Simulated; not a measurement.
Molecular dynamics, with input and output: Ti (part 1 of 3)

System: Ti (slab, 27 atoms in the cell).
Method: DFT PBE, scalar-relativistic, plane waves, PAW, no spin polarisation.

The input holds or restrains some coordinates. It belongs to a series of runs on one base structure; here: dynamics from the last frame of the run before. Figures and captions count atoms from 1; the log counts them from 0 in places.

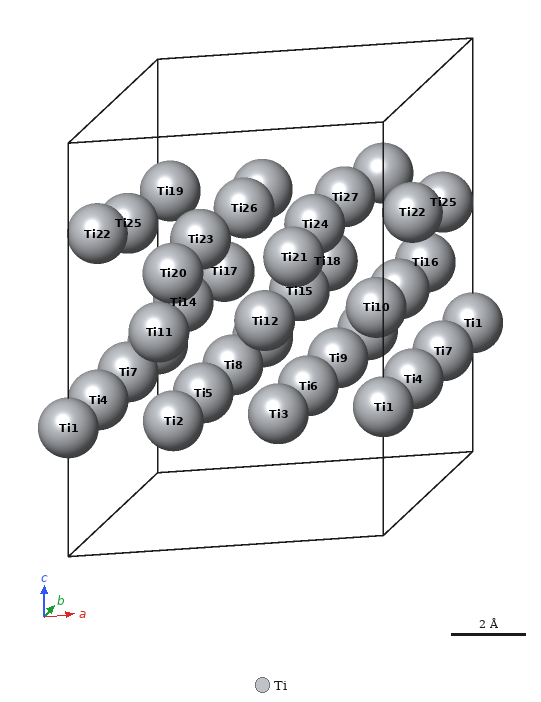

Fig. 1: The structure as given in the input (spheres-only view of the cell of the calculation, with the vacuum cut short, seen slightly off an axis; atoms are numbered from 1 in the order of the input). An atom can appear more than once, as a periodic image.

The input
```yaml
crystal:
  lattice:
    - [8.85, 0.0, 0.0]
    - [4.425, 7.664325, 0.0]
    - [0.0, 0.0, 17.6846]
  atoms:
    - { symbol: Ti, position: [0.0, 0.0, 0.05654638] }
    - { symbol: Ti, position: [0.33333334, 0.0, 0.05654638] }
    - { symbol: Ti, position: [0.66666667, 0.0, 0.05654638] }
    - { symbol: Ti, position: [0.0, 0.33333333, 0.05654638] }
    - { symbol: Ti, position: [0.33333334, 0.33333333, 0.05654638] }
    - { symbol: Ti, position: [0.66666668, 0.33333333, 0.05654638] }
    - { symbol: Ti, position: [1.0e-08, 0.66666666, 0.05654638] }
    - { symbol: Ti, position: [0.33333334, 0.66666666, 0.05654638] }
    - { symbol: Ti, position: [0.66666668, 0.66666666, 0.05654638] }
    - { symbol: Ti, position: [-0.07431904, 0.18174429, 0.19352649] }
    - { symbol: Ti, position: [0.2289234, 0.20676692, 0.17428082] }
    - { symbol: Ti, position: [0.55743608, 0.23220224, 0.17823608] }
    - { symbol: Ti, position: [-0.10451715, 0.54627469, 0.17517488] }
    - { symbol: Ti, position: [0.20648457, 0.55788148, 0.17602216] }
    - { symbol: Ti, position: [0.58268895, 0.53074106, 0.18489127] }
    - { symbol: Ti, position: [-0.12187735, 0.89857147, 0.1710844] }
    - { symbol: Ti, position: [0.24978091, 0.86485153, 0.18221082] }
    - { symbol: Ti, position: [0.56534193, 0.90578454, 0.18286939] }
    - { symbol: Ti, position: [0.05842862, -0.06545244, 0.30815058] }
    - { symbol: Ti, position: [0.32665429, 0.01903051, 0.29039353] }
    - { symbol: Ti, position: [0.71121463, 0.01458243, 0.30388476] }
    - { symbol: Ti, position: [-0.00876665, 0.35606714, 0.31992934] }
    - { symbol: Ti, position: [0.3211853, 0.3469452, 0.30082258] }
    - { symbol: Ti, position: [0.7058431, 0.26858798, 0.3223908] }
    - { symbol: Ti, position: [0.00488539, 0.65138967, 0.29630919] }
    - { symbol: Ti, position: [0.3835228, 0.61556966, 0.3128361] }
    - { symbol: Ti, position: [0.68821154, 0.66612279, 0.31360282] }
basis:
  ecutwfc: 420.0
kpoints:
  mp_grid: { grid: [2, 2, 1] }
hamiltonian:
  xc: pbe
scf:
  occupations: { method: fermi_dirac, width: 0.15 }
  lower_state_search: "off"
md:
  timestep: 3
  n_steps: 260
  ensemble: nvt_langevin
  temperature: 1400.0
  initial_velocities: maxwell_boltzmann
  seed: 240433
  friction: 0.01
  constraints: [{ sites: [0, 1, 2, 3, 4, 5, 6, 7, 8] }]
```

Launch command:
```bash
dft run input.yaml --threads 4 --pin off --max-ram 10240MiB --backend cpu --events-out ev --progress --plain --runs-dir out
```

Output
```
Warning: md: disabling space-group detection — thermal motion breaks the input geometry's symmetry, so no spatial operation reduces the k-mesh or symmetrises the density; time reversal is kept, so that k and −k are solved as one point where they differ and the mesh holds both, and exact exchange and, on two spinor components, a DFT+U term hold to it where the run has them: on two components no moment then forms, and a state that bears one, which a typed moment (crystal.atoms[].spin; refused beside efield: under a hybrid functional) reaches, can lie lower, under hf by electronvolts; crystal.symmetry.detect: false (a key that needs symmetry detection or time reversal refuses this as the deck is read) with time_reversal: false beside it drops time reversal too
band count auto-derived: 202 (N_el = 324.0; filled up to band 162; 195 by the electrons, moments and atoms)
Engine: dft, x86_64-unknown-linux-gnu
Pseudopotentials: kind: paw
Pseudopotential: Ti, paw, valence charge 12, recommended cutoff 420 eV (normal), Ti.paw
Functional definition: PBE
  parameter kappa = 0.804
  parameter beta = 0.06672455060314922
  exchange = pbe_x(kappa = kappa, mu = beta*pi^2/3)
  correlation = pbe_c(beta = beta)
Crystal: 27 atoms, lattice volume = 1199.534 Å³
Basis set: ecut = 420 eV, 23465 PW (Γ), exchange–correlation on 120×120×240 points (8 copies of the dense FFT grid, shifted against one another)
Bands: 202, of which v1, the nominal top of the filled ones, is band 162 counted from 1 (161 counted from 0)
Symmetry: 1 space group operations
k-points: 4
Non-local potential: Ti, projectors of the file, l = 0: 3, l = 1: 2, l = 2: 3, l = 3: 1
PAW form: soft (Blöchl's): semilocal exchange-correlation on the pseudo side does not see the compensation charge
PAW one-centre angular grid: Ti, 590 points (default); XC on 64 Gauss nodes
Initial density: superposition of atomic densities (neutral atoms: chi_scale 0, normalization atom), corrected by the library's trained network
Initial wavefunctions: pseudopotential atomic-orbital guess
Functional: x = pbe(κ = 0.804, μ = 0.2195149727645171), c = pbe(β = 0.06672455060314922)
SCF iter   1: F=—  HF=-67474.162107 eV  |F-HF|=—  |Δ(HF+E_count)|=         —  Δρ=7.06e-3  dr2=1.93e0  ethr=1.77e-3  ⟨swp⟩=10.2  Hψ=4175  notcnv=0
preconditioner: auto → LDOS  [metal: Δε(μ)=0.010 eV  Ē_g=2.165 eV  σ=0.150 eV  W_gap=0.02  n_scr=198 (ndim 8)  ℏωp=11.1 eV  f_vac=0.514  D(μ)=54.40/eV (n_scr^D=478)  β→1.0]
SCF iter   2: F=—  HF=-67474.109457 eV  |F-HF|=—  |Δ(HF+E_count)|=   5.27e-2  Δρ=2.96e-3  dr2=2.12e-1  ethr=5.95e-4  ⟨swp⟩=2.0  Hψ=1096  notcnv=0
SCF iter   3: F=—  HF=-67474.104134 eV  |F-HF|=—  |Δ(HF+E_count)|=   5.32e-3  Δρ=8.78e-4  dr2=2.22e-2  ethr=6.55e-5  ⟨swp⟩=2.0  Hψ=1072  notcnv=0
SCF iter   4: F=—  HF=-67474.104062 eV  |F-HF|=—  |Δ(HF+E_count)|=   7.15e-5  Δρ=2.37e-4  dr2=1.32e-3  ethr=6.84e-6  ⟨swp⟩=2.2  Hψ=1115  notcnv=0
SCF iter   5: F=—  HF=-67474.104188 eV  |F-HF|=—  |Δ(HF+E_count)|=   1.26e-4  Δρ=9.00e-5  dr2=1.55e-4  ethr=4.07e-7  ⟨swp⟩=4.0  Hψ=1289  notcnv=0
SCF iter   6: F=—  HF=-67474.104220 eV  |F-HF|=—  |Δ(HF+E_count)|=   3.24e-5  Δρ=3.10e-5  dr2=2.31e-5  ethr=4.79e-8  ⟨swp⟩=3.0  Hψ=1186  notcnv=0
SCF iter   7: F=—  HF=-67474.104661 eV  |F-HF|=—  |Δ(HF+E_count)|=   4.40e-4  Δρ=1.18e-5  dr2=3.32e-6  ethr=7.14e-9  ⟨swp⟩=2.8  Hψ=1380  notcnv=0
SCF iter   8: F=—  HF=-67474.104661 eV  |F-HF|=—  |Δ(HF+E_count)|=   5.41e-7  Δρ=4.26e-6  dr2=4.93e-7  ethr=1.03e-9  ⟨swp⟩=3.2  Hψ=1188  notcnv=0
SCF iter   9: F=—  HF=-67474.104661 eV  |F-HF|=—  |Δ(HF+E_count)|=   1.08e-7  Δρ=1.93e-6  dr2=9.56e-8  ethr=1.52e-10  ⟨swp⟩=3.5  Hψ=1237  notcnv=0
SCF iter  10: F=-67474.104661 eV  HF=-67474.104661 eV  |F-HF|=1.63e-9  |Δ(HF+E_count)|=   9.31e-8  Δρ=7.44e-7  dr2=1.51e-8  ethr=8.33e-12  ⟨swp⟩=5.5  Hψ=2708  notcnv=0
SCF 1 converged in 10 iterations: F = -67474.104661 eV  dr2 = 1.51e-8
  greatest PAW one-centre occupation: 0.999 electrons in one spin orbital (limit 2), on the Ti atom at site 11 (counted from 0), in its partial waves of l = 0
md step     0: t =     0.00 fs  T =  1400.0 K  F+E_penalty+E_count = -67474.10466142 eV  E_kin = 3.257352 eV  (10 SCF iters)
Initial density: handed on by an earlier stage of this run
Initial wavefunctions: those handed on with the density
iter 1 solved again at ethr=2.54e-4 eV; its pass at ethr=3.10e-3 eV (dr2=8.23e-1 eV) is discarded
SCF iter   1: F=—  HF=-67474.202487 eV  |F-HF|=—  |Δ(HF+E_count)|=         —  Δρ=4.46e-3  dr2=8.34e-1  ethr=2.54e-4  ⟨swp⟩=1.5  Hψ=3726  notcnv=0
preconditioner: auto → LDOS  [metal: Δε(μ)=0.011 eV  Ē_g=2.177 eV  σ=0.150 eV  W_gap=0.02  n_scr=198 (ndim 8)  ℏωp=11.1 eV  f_vac=0.512  D(μ)=54.17/eV (n_scr^D=454)  β→1.0]
SCF iter   2: F=—  HF=-67474.162724 eV  |F-HF|=—  |Δ(HF+E_count)|=   3.98e-2  Δρ=1.98e-3  dr2=1.13e-1  ethr=2.54e-4  ⟨swp⟩=2.0  Hψ=1017  notcnv=0
SCF iter   3: F=—  HF=-67474.155642 eV  |F-HF|=—  |Δ(HF+E_count)|=   7.08e-3  Δρ=6.93e-4  dr2=1.82e-2  ethr=3.48e-5  ⟨swp⟩=2.0  Hψ=1049  notcnv=0
SCF iter   4: F=—  HF=-67474.154250 eV  |F-HF|=—  |Δ(HF+E_count)|=   1.39e-3  Δρ=2.10e-4  dr2=1.29e-3  ethr=5.61e-6  ⟨swp⟩=2.2  Hψ=1136  notcnv=0
SCF iter   5: F=—  HF=-67474.154234 eV  |F-HF|=—  |Δ(HF+E_count)|=   1.60e-5  Δρ=4.91e-5  dr2=5.30e-5  ethr=3.97e-7  ⟨swp⟩=4.0  Hψ=1215  notcnv=0
SCF iter   6: F=—  HF=-67474.154255 eV  |F-HF|=—  |Δ(HF+E_count)|=   2.11e-5  Δρ=2.39e-5  dr2=1.33e-5  ethr=1.64e-8  ⟨swp⟩=4.5  Hψ=1537  notcnv=0
SCF iter   7: F=—  HF=-67474.154635 eV  |F-HF|=—  |Δ(HF+E_count)|=   3.80e-4  Δρ=6.42e-6  dr2=8.16e-7  ethr=4.11e-9  ⟨swp⟩=2.2  Hψ=1103  notcnv=0
SCF iter   8: F=—  HF=-67474.154635 eV  |F-HF|=—  |Δ(HF+E_count)|=   2.43e-7  Δρ=2.49e-6  dr2=1.19e-7  ethr=2.52e-10  ⟨swp⟩=5.8  Hψ=1767  notcnv=0
SCF iter   9: F=-67474.154635 eV  HF=-67474.154635 eV  |F-HF|=2.09e-8  |Δ(HF+E_count)|=   6.66e-8  Δρ=1.04e-6  dr2=2.58e-8  ethr=8.33e-12  ⟨swp⟩=5.0  Hψ=2668  notcnv=0
SCF 2 converged in 9 iterations: F = -67474.154635 eV  dr2 = 2.58e-8
md step     1: t =     3.00 fs  T =  1475.4 K  F+E_penalty+E_count = -67474.15463547 eV  E_kin = 3.432668 eV  (9 SCF iters)
[... from here on the SCF iterations and repeated set-up lines of each step are left out, up to the last step ...]
md step     2: t =     6.00 fs  T =  1402.5 K  F+E_penalty+E_count = -67474.17414315 eV  E_kin = 3.263184 eV  (9 SCF iters)
md step     3: t =     9.00 fs  T =  1501.2 K  F+E_penalty+E_count = -67474.15053887 eV  E_kin = 3.492927 eV  (9 SCF iters)
md step     4: t =    12.00 fs  T =  1416.3 K  F+E_penalty+E_count = -67474.07695861 eV  E_kin = 3.295386 eV  (9 SCF iters)
md step     5: t =    15.00 fs  T =  1402.9 K  F+E_penalty+E_count = -67473.96575365 eV  E_kin = 3.264116 eV  (7 SCF iters)
md step     6: t =    18.00 fs  T =  1363.9 K  F+E_penalty+E_count = -67473.84035016 eV  E_kin = 3.173376 eV  (7 SCF iters)
md step     7: t =    21.00 fs  T =  1297.5 K  F+E_penalty+E_count = -67473.71334611 eV  E_kin = 3.018957 eV  (7 SCF iters)
md step     8: t =    24.00 fs  T =  1213.3 K  F+E_penalty+E_count = -67473.58217817 eV  E_kin = 2.822865 eV  (7 SCF iters)
md step     9: t =    27.00 fs  T =  1225.6 K  F+E_penalty+E_count = -67473.45643357 eV  E_kin = 2.851660 eV  (7 SCF iters)
md step    10: t =    30.00 fs  T =  1240.8 K  F+E_penalty+E_count = -67473.36555423 eV  E_kin = 2.886829 eV  (9 SCF iters)
md step    11: t =    33.00 fs  T =  1123.8 K  F+E_penalty+E_count = -67473.31429255 eV  E_kin = 2.614836 eV  (7 SCF iters)
md step    12: t =    36.00 fs  T =  1084.0 K  F+E_penalty+E_count = -67473.30739631 eV  E_kin = 2.522196 eV  (8 SCF iters)
md step    13: t =    39.00 fs  T =  1116.0 K  F+E_penalty+E_count = -67473.33345683 eV  E_kin = 2.596519 eV  (7 SCF iters)
md step    14: t =    42.00 fs  T =  1046.4 K  F+E_penalty+E_count = -67473.37158746 eV  E_kin = 2.434645 eV  (7 SCF iters)
md step    15: t =    45.00 fs  T =  1071.0 K  F+E_penalty+E_count = -67473.43246389 eV  E_kin = 2.491828 eV  (7 SCF iters)
md step    16: t =    48.00 fs  T =  1060.7 K  F+E_penalty+E_count = -67473.51898838 eV  E_kin = 2.467922 eV  (8 SCF iters)
md step    17: t =    51.00 fs  T =  1124.9 K  F+E_penalty+E_count = -67473.63617858 eV  E_kin = 2.617230 eV  (7 SCF iters)
md step    18: t =    54.00 fs  T =  1278.0 K  F+E_penalty+E_count = -67473.78445933 eV  E_kin = 2.973528 eV  (7 SCF iters)
md step    19: t =    57.00 fs  T =  1354.9 K  F+E_penalty+E_count = -67473.93682095 eV  E_kin = 3.152405 eV  (7 SCF iters)
md step    20: t =    60.00 fs  T =  1515.1 K  F+E_penalty+E_count = -67474.06418375 eV  E_kin = 3.525192 eV  (9 SCF iters)
md step    21: t =    63.00 fs  T =  1659.1 K  F+E_penalty+E_count = -67474.16899604 eV  E_kin = 3.860293 eV  (7 SCF iters)
md step    22: t =    66.00 fs  T =  1687.3 K  F+E_penalty+E_count = -67474.24081233 eV  E_kin = 3.925834 eV  (7 SCF iters)
md step    23: t =    69.00 fs  T =  1714.9 K  F+E_penalty+E_count = -67474.26990396 eV  E_kin = 3.990024 eV  (8 SCF iters)
md step    24: t =    72.00 fs  T =  1804.2 K  F+E_penalty+E_count = -67474.25836590 eV  E_kin = 4.197777 eV  (7 SCF iters)
md step    25: t =    75.00 fs  T =  1766.9 K  F+E_penalty+E_count = -67474.20609494 eV  E_kin = 4.110988 eV  (7 SCF iters)
md step    26: t =    78.00 fs  T =  1713.3 K  F+E_penalty+E_count = -67474.12660803 eV  E_kin = 3.986324 eV  (7 SCF iters)
md step    27: t =    81.00 fs  T =  1782.0 K  F+E_penalty+E_count = -67474.03317136 eV  E_kin = 4.146101 eV  (7 SCF iters)
md step    28: t =    84.00 fs  T =  1758.9 K  F+E_penalty+E_count = -67473.91215657 eV  E_kin = 4.092393 eV  (7 SCF iters)
md step    29: t =    87.00 fs  T =  1558.1 K  F+E_penalty+E_count = -67473.74948223 eV  E_kin = 3.625193 eV  (7 SCF iters)
md step    30: t =    90.00 fs  T =  1462.0 K  F+E_penalty+E_count = -67473.55644484 eV  E_kin = 3.401721 eV  (9 SCF iters)
md step    31: t =    93.00 fs  T =  1305.4 K  F+E_penalty+E_count = -67473.36760241 eV  E_kin = 3.037302 eV  (7 SCF iters)
md step    32: t =    96.00 fs  T =  1174.3 K  F+E_penalty+E_count = -67473.18404769 eV  E_kin = 2.732161 eV  (7 SCF iters)
md step    33: t =    99.00 fs  T =  1165.8 K  F+E_penalty+E_count = -67472.99986949 eV  E_kin = 2.712408 eV  (7 SCF iters)
md step    34: t =   102.00 fs  T =  1138.7 K  F+E_penalty+E_count = -67472.83051332 eV  E_kin = 2.649313 eV  (8 SCF iters)
md step    35: t =   105.00 fs  T =  1218.3 K  F+E_penalty+E_count = -67472.67699661 eV  E_kin = 2.834479 eV  (7 SCF iters)
md step    36: t =   108.00 fs  T =  1320.2 K  F+E_penalty+E_count = -67472.52830148 eV  E_kin = 3.071614 eV  (7 SCF iters)
md step    37: t =   111.00 fs  T =  1282.8 K  F+E_penalty+E_count = -67472.39469261 eV  E_kin = 2.984579 eV  (8 SCF iters)
md step    38: t =   114.00 fs  T =  1188.0 K  F+E_penalty+E_count = -67472.28334993 eV  E_kin = 2.764131 eV  (7 SCF iters)
md step    39: t =   117.00 fs  T =  1115.9 K  F+E_penalty+E_count = -67472.19356456 eV  E_kin = 2.596247 eV  (7 SCF iters)
md step    40: t =   120.00 fs  T =  1148.5 K  F+E_penalty+E_count = -67472.13683429 eV  E_kin = 2.672148 eV  (9 SCF iters)
md step    41: t =   123.00 fs  T =  1175.3 K  F+E_penalty+E_count = -67472.10461090 eV  E_kin = 2.734615 eV  (8 SCF iters)
md step    42: t =   126.00 fs  T =  1206.8 K  F+E_penalty+E_count = -67472.09664358 eV  E_kin = 2.807896 eV  (8 SCF iters)
md step    43: t =   129.00 fs  T =  1219.1 K  F+E_penalty+E_count = -67472.10480636 eV  E_kin = 2.836371 eV  (7 SCF iters)
md step    44: t =   132.00 fs  T =  1302.0 K  F+E_penalty+E_count = -67472.14909011 eV  E_kin = 3.029444 eV  (8 SCF iters)
md step    45: t =   135.00 fs  T =  1449.2 K  F+E_penalty+E_count = -67472.23562006 eV  E_kin = 3.371783 eV  (8 SCF iters)
md step    46: t =   138.00 fs  T =  1417.5 K  F+E_penalty+E_count = -67472.31918874 eV  E_kin = 3.298100 eV  (7 SCF iters)
md step    47: t =   141.00 fs  T =  1351.0 K  F+E_penalty+E_count = -67472.39329099 eV  E_kin = 3.143271 eV  (7 SCF iters)
md step    48: t =   144.00 fs  T =  1522.8 K  F+E_penalty+E_count = -67472.46871091 eV  E_kin = 3.542953 eV  (7 SCF iters)
md step    49: t =   147.00 fs  T =  1335.5 K  F+E_penalty+E_count = -67472.54095631 eV  E_kin = 3.107395 eV  (8 SCF iters)
md step    50: t =   150.00 fs  T =  1302.1 K  F+E_penalty+E_count = -67472.61226482 eV  E_kin = 3.029667 eV  (9 SCF iters)
md step    51: t =   153.00 fs  T =  1394.7 K  F+E_penalty+E_count = -67472.67136071 eV  E_kin = 3.245126 eV  (8 SCF iters)
md step    52: t =   156.00 fs  T =  1363.0 K  F+E_penalty+E_count = -67472.70477087 eV  E_kin = 3.171359 eV  (7 SCF iters)
md step    53: t =   159.00 fs  T =  1382.0 K  F+E_penalty+E_count = -67472.71957856 eV  E_kin = 3.215520 eV  (7 SCF iters)
md step    54: t =   162.00 fs  T =  1252.6 K  F+E_penalty+E_count = -67472.71276845 eV  E_kin = 2.914413 eV  (7 SCF iters)
md step    55: t =   165.00 fs  T =  1275.2 K  F+E_penalty+E_count = -67472.68499128 eV  E_kin = 2.967096 eV  (7 SCF iters)
md step    56: t =   168.00 fs  T =  1295.9 K  F+E_penalty+E_count = -67472.65023081 eV  E_kin = 3.015170 eV  (7 SCF iters)
md step    57: t =   171.00 fs  T =  1248.2 K  F+E_penalty+E_count = -67472.61747289 eV  E_kin = 2.904127 eV  (7 SCF iters)
md step    58: t =   174.00 fs  T =  1338.9 K  F+E_penalty+E_count = -67472.57455142 eV  E_kin = 3.115268 eV  (7 SCF iters)
md step    59: t =   177.00 fs  T =  1318.5 K  F+E_penalty+E_count = -67472.50584786 eV  E_kin = 3.067664 eV  (7 SCF iters)
md step    60: t =   180.00 fs  T =  1237.3 K  F+E_penalty+E_count = -67472.43269473 eV  E_kin = 2.878869 eV  (9 SCF iters)
md step    61: t =   183.00 fs  T =  1144.8 K  F+E_penalty+E_count = -67472.36562724 eV  E_kin = 2.663699 eV  (7 SCF iters)
md step    62: t =   186.00 fs  T =  1154.3 K  F+E_penalty+E_count = -67472.30070431 eV  E_kin = 2.685746 eV  (7 SCF iters)
md step    63: t =   189.00 fs  T =  1134.2 K  F+E_penalty+E_count = -67472.25835668 eV  E_kin = 2.638961 eV  (7 SCF iters)
md step    64: t =   192.00 fs  T =  1123.7 K  F+E_penalty+E_count = -67472.24433381 eV  E_kin = 2.614486 eV  (7 SCF iters)
md step    65: t =   195.00 fs  T =  1203.3 K  F+E_penalty+E_count = -67472.26220624 eV  E_kin = 2.799759 eV  (7 SCF iters)
md step    66: t =   198.00 fs  T =  1509.4 K  F+E_penalty+E_count = -67472.32246198 eV  E_kin = 3.512004 eV  (7 SCF iters)
md step    67: t =   201.00 fs  T =  1491.9 K  F+E_penalty+E_count = -67472.41325368 eV  E_kin = 3.471146 eV  (7 SCF iters)
md step    68: t =   204.00 fs  T =  1466.7 K  F+E_penalty+E_count = -67472.50939458 eV  E_kin = 3.412580 eV  (7 SCF iters)
md step    69: t =   207.00 fs  T =  1458.0 K  F+E_penalty+E_count = -67472.59066526 eV  E_kin = 3.392226 eV  (7 SCF iters)
md step    70: t =   210.00 fs  T =  1397.4 K  F+E_penalty+E_count = -67472.66173392 eV  E_kin = 3.251345 eV  (9 SCF iters)
md step    71: t =   213.00 fs  T =  1458.5 K  F+E_penalty+E_count = -67472.72477931 eV  E_kin = 3.393575 eV  (7 SCF iters)
md step    72: t =   216.00 fs  T =  1593.4 K  F+E_penalty+E_count = -67472.77672175 eV  E_kin = 3.707348 eV  (7 SCF iters)
md step    73: t =   219.00 fs  T =  1671.6 K  F+E_penalty+E_count = -67472.80242275 eV  E_kin = 3.889356 eV  (7 SCF iters)
md step    74: t =   222.00 fs  T =  1573.8 K  F+E_penalty+E_count = -67472.81021321 eV  E_kin = 3.661690 eV  (7 SCF iters)
md step    75: t =   225.00 fs  T =  1614.4 K  F+E_penalty+E_count = -67472.79937206 eV  E_kin = 3.756226 eV  (7 SCF iters)
md step    76: t =   228.00 fs  T =  1674.4 K  F+E_penalty+E_count = -67472.76397152 eV  E_kin = 3.895876 eV  (7 SCF iters)
md step    77: t =   231.00 fs  T =  1555.1 K  F+E_penalty+E_count = -67472.73488110 eV  E_kin = 3.618278 eV  (8 SCF iters)
md step    78: t =   234.00 fs  T =  1483.5 K  F+E_penalty+E_count = -67472.72131492 eV  E_kin = 3.451515 eV  (7 SCF iters)
md step    79: t =   237.00 fs  T =  1389.3 K  F+E_penalty+E_count = -67472.71706142 eV  E_kin = 3.232342 eV  (7 SCF iters)
md step    80: t =   240.00 fs  T =  1448.6 K  F+E_penalty+E_count = -67472.72249976 eV  E_kin = 3.370346 eV  (9 SCF iters)
md step    81: t =   243.00 fs  T =  1346.2 K  F+E_penalty+E_count = -67472.73612663 eV  E_kin = 3.132214 eV  (7 SCF iters)
md step    82: t =   246.00 fs  T =  1309.2 K  F+E_penalty+E_count = -67472.76141001 eV  E_kin = 3.046077 eV  (7 SCF iters)
md step    83: t =   249.00 fs  T =  1367.1 K  F+E_penalty+E_count = -67472.79454924 eV  E_kin = 3.180898 eV  (7 SCF iters)
md step    84: t =   252.00 fs  T =  1206.5 K  F+E_penalty+E_count = -67472.82839202 eV  E_kin = 2.807227 eV  (7 SCF iters)
md step    85: t =   255.00 fs  T =  1358.5 K  F+E_penalty+E_count = -67472.86385877 eV  E_kin = 3.160717 eV  (7 SCF iters)
md step    86: t =   258.00 fs  T =  1371.2 K  F+E_penalty+E_count = -67472.90132038 eV  E_kin = 3.190456 eV  (7 SCF iters)
md step    87: t =   261.00 fs  T =  1457.9 K  F+E_penalty+E_count = -67472.93972941 eV  E_kin = 3.392080 eV  (8 SCF iters)
md step    88: t =   264.00 fs  T =  1420.6 K  F+E_penalty+E_count = -67472.98120087 eV  E_kin = 3.305331 eV  (7 SCF iters)
md step    89: t =   267.00 fs  T =  1314.0 K  F+E_penalty+E_count = -67473.02242847 eV  E_kin = 3.057324 eV  (7 SCF iters)
md step    90: t =   270.00 fs  T =  1204.7 K  F+E_penalty+E_count = -67473.06099577 eV  E_kin = 2.802915 eV  (9 SCF iters)
md step    91: t =   273.00 fs  T =  1287.4 K  F+E_penalty+E_count = -67473.08877288 eV  E_kin = 2.995370 eV  (7 SCF iters)
md step    92: t =   276.00 fs  T =  1260.0 K  F+E_penalty+E_count = -67473.10288790 eV  E_kin = 2.931553 eV  (7 SCF iters)
```

The PBE dynamics run behind this (27 atoms in its input) took 35 min on 4 threads of Intel Xeon 6975P-C (Granite Rapids), with a peak memory of 4.9 GiB. The host was shared, and the program was a development build.
